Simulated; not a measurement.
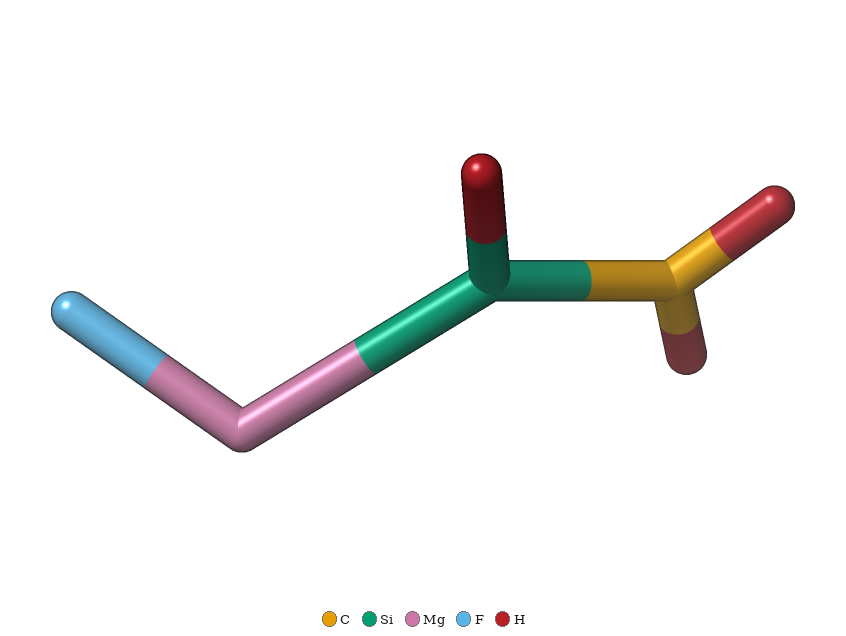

Starting geometry of the run.

Input file:

```yaml
crystal:
  periodic: [false, false, false]
  atoms:
    - {symbol: C, position_ang: [-0.647130, 1.400460, -0.271150]}
    - {symbol: Si, position_ang: [0.489440, 0.114910, 0.122530]}
    - {symbol: Mg, position_ang: [0.389430, -2.189080, -0.695960]}
    - {symbol: F, position_ang: [0.242190, -3.385300, 0.545870]}
    - {symbol: H, position_ang: [-0.592270, 2.384150, 0.166070]}
    - {symbol: H, position_ang: [-1.467510, 1.262150, -0.958220]}
    - {symbol: H, position_ang: [1.585850, 0.412700, 1.090860]}
basis:
  gaussian: {orbitals: def2-TZVP}
hamiltonian: {xc: pbe0, dispersion: d4}
relax: {f_tol: 0.005, max_steps: 200}
```

Command:

```sh
dft run in.yaml --threads 2 --pin off --events-out ev --progress --plain --max-ram 4352MiB
```

Output (its end):

```
mean field -17116.98950841 eV, -629.0377621218 hartree, gradient 1.1e-5 eV, S^2 0.000000; 1 other end points of the search recorded, 0 dependent functions left out
the calculation of the forces begins
reference -17116.98954511 eV, -629.0377634706 hartree; 22, 22 occupied and 127, 127 virtual orbitals, 1024 factors
Total energy: -17117.09508952 eV, -629.0416421562 hartree
Atom 0 at    -0.609798     1.389438    -0.282624 Å, force    -0.002169     0.003239    -0.000995 eV/Å
Atom 1 at     0.550761     0.291293     0.352124 Å, force     0.001846    -0.000619     0.001061 eV/Å
Atom 2 at     0.290259    -2.199596     0.037965 Å, force     0.000229    -0.001836     0.000046 eV/Å
Atom 3 at     0.100128    -3.927923    -0.185432 Å, force    -0.000083     0.001027    -0.000017 eV/Å
Atom 4 at    -0.535535     2.466807    -0.169918 Å, force     0.000244    -0.001177    -0.000020 eV/Å
Atom 5 at    -1.482298     1.052413    -0.832789 Å, force     0.000858    -0.000373     0.000490 eV/Å
Atom 6 at     1.686482     0.927558     1.080674 Å, force    -0.000923    -0.000262    -0.000565 eV/Å
Dipole moment:     0.104666     0.212885     0.076656 e Å
```

Cost: the PBE0-D4/def2-TZVP relaxation behind this (7 atoms in its input) needed 47 s (wall time) on 2 threads of Arm Neoverse V1. The host was shared, and the program was a development build.
